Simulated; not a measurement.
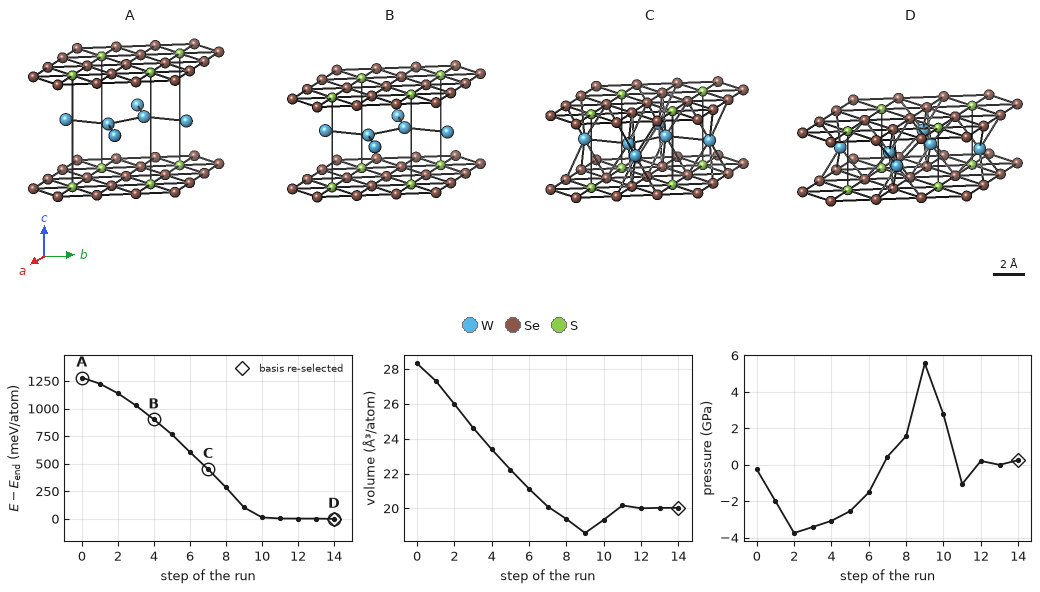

Frames of a relaxation of a crystal of W2Se3S (a generated structure, set up in P6/mmm) (coarse preliminary run), marked on the history of the run. The picture is a ball-and-stick view of the cell of the calculation, seen slightly off an axis.

These are results of an electronic-structure code, DFT PBE, scalar-relativistic, plane waves, PAW, not measurements. (plane-wave cutoff 420 eV; k-point mesh 6 × 6 × 2; occupations gaussian; smearing width 0.1 eV; collinear spin; cell and atoms relaxed; force threshold 0.04 eV/Å; at most 70 steps)

> Describe the path.

No atom moves by more than 0.005 Å relative to the cell. The volume changes by −29.3 %, with a = b 5.115 → 5.923 Å (+15.8 %), c 7.499 → 3.956 Å (−47.2 %). Among the contacts that change: Se–W 4.030 → 2.615 Å, W–W 2.953 → 3.419 Å, S–Se 2.557 → 2.961 Å, Se–Se 2.557 → 2.961 Å. New bonds form: Se–W (4.03 → 2.61 Å). The space group stays P6/mmm (No. 191). The energy falls by 1281 meV per atom in 13 accepted moves (14 points after the start). All forces vanish by symmetry, so only the cell relaxes. Pressure: −0.25 GPa at the start and 0.26 GPa at the end. At 1 point the geometry stayed and the basis and grid were re-selected for the new cell (energy shift of 2.5 meV per atom at most each time). The run may lie on a higher electronic state than the lowest, so the end point isn't shown to be the ground-state structure. From step 0 to 4: volume −17.4 %, energy −380 meV per atom. From step 4 to 7: volume −14.0 %, energy −449 meV per atom. From step 7 to 14: volume −0.4 %, energy −452 meV per atom.

| step | E − E(0), meV/atom | pressure, GPa | volume, Å³/atom | note |
| --- | --- | --- | --- | --- |
| 0 | 0.00 | -0.25 | 28.319 |  |
| 1 | -55.08 | -1.99 | 27.328 |  |
| 2 | -142.23 | -3.74 | 25.992 |  |
| 3 | -252.54 | -3.41 | 24.634 |  |
| 4 | -379.65 | -3.07 | 23.393 |  |
| 5 | -515.18 | -2.54 | 22.230 |  |
| 6 | -675.88 | -1.52 | 21.126 |  |
| 7 | -829.03 | 0.45 | 20.106 |  |
| 8 | -996.09 | 1.58 | 19.393 |  |
| 9 | -1177.00 | 5.56 | 18.587 |  |
| 10 | -1267.69 | 2.76 | 19.345 |  |
| 11 | -1277.54 | -1.05 | 20.171 |  |
| 12 | -1278.44 | 0.21 | 20.006 |  |
| 13 | -1278.49 | 0.00 | 20.030 |  |
| 14 | -1280.97 | 0.26 | 20.030 | same geometry, new basis |

Limits of the set-up: the k-point mesh is coarse for a cell with partly filled bands.

The PBE cell relaxation behind this (6 atoms in its input) took 3.8 min of wall time on one thread of Intel Xeon 6975P-C (Granite Rapids), with a peak memory of 0.91 GiB. Launch command: `dft run input.yaml --threads 1 --pin off --max-ram 2560MiB --backend cpu --events-out ev --progress --plain --runs-dir out`. The host was shared with other jobs. The program was a development build.
